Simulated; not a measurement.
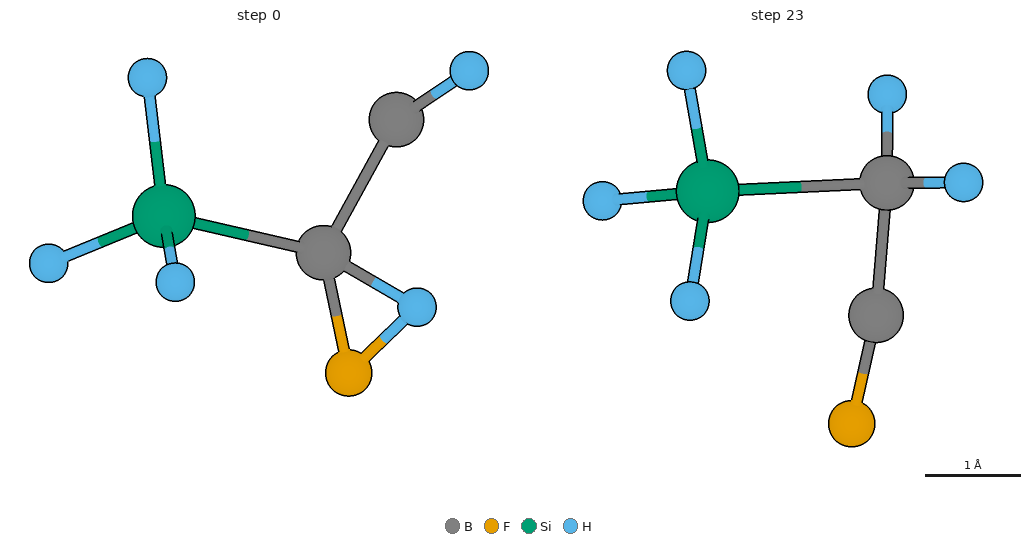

The structure of B$_{2}$SiH$_{5}$F before (left) and after (right) a relaxation, at one scale.

The picture is a ball-and-stick view, seen at a tilt.

Level of theory: RKS PBE-D4/def2-SVP.

Input file:
```yaml
crystal:
  periodic: [false, false, false]
  atoms:
    - {symbol: B, position_ang: [-0.250767, 1.135719, -1.270911]}
    - {symbol: B, position_ang: [0.816942, 0.457788, -0.220723]}
    - {symbol: F, position_ang: [2.111658, 0.657685, -0.021574]}
    - {symbol: Si, position_ang: [-0.127665, -0.955981, 0.963351]}
    - {symbol: H, position_ang: [1.362535, 1.452619, -0.033270]}
    - {symbol: H, position_ang: [-0.959494, 2.041739, -0.932688]}
    - {symbol: H, position_ang: [0.506318, -2.286875, 0.750342]}
    - {symbol: H, position_ang: [-1.576410, -1.070533, 0.640681]}
    - {symbol: H, position_ang: [0.004937, -0.575466, 2.397280]}
basis:
  gaussian: {orbitals: def2-SVP}
hamiltonian: {xc: pbe, dispersion: d4}
relax: {f_tol: 0.03, max_steps: 250}
```

Command:
```bash
dft run in.yaml --threads 2 --pin off --events-out ev --progress --plain --max-ram 4352MiB
```

What changed between the two?

The largest move after the best rigid fit is that of H5, 1.75 Å. By element the largest moves are H 1.75 Å, B 1.03 Å, F 0.82 Å, Si 0.38 Å. Near-neighbour distances that change, for instance: F3–H5 1.092 → 3.534 Å, B2–H5 1.150 → 2.342 Å, B1–Si4 3.063 → 2.063 Å, B1–H5 2.058 → 1.223 Å. New bonds form: B1–H5 (2.06 → 1.22 Å), B1–Si4 (3.06 → 2.06 Å). Bonds break: B2–H5 (1.15 → 2.34 Å), F3–H5 (1.09 → 3.53 Å). Bond angles that change, for instance: B1–B2–F3 131.9° → 172.1°, B2–B1–H6 121.0° → 112.3°, H7–Si4–H9 109.2° → 106.6°. The energy falls by 554.5 kJ/mol in 23 geometry steps. The largest force component goes from 9.4 to 0.029 eV/Å.

Cost: the run behind this (9 atoms in its input) took 32 s of wall time on 2 threads of Arm Neoverse V1. The host was shared, and the program was a development build.
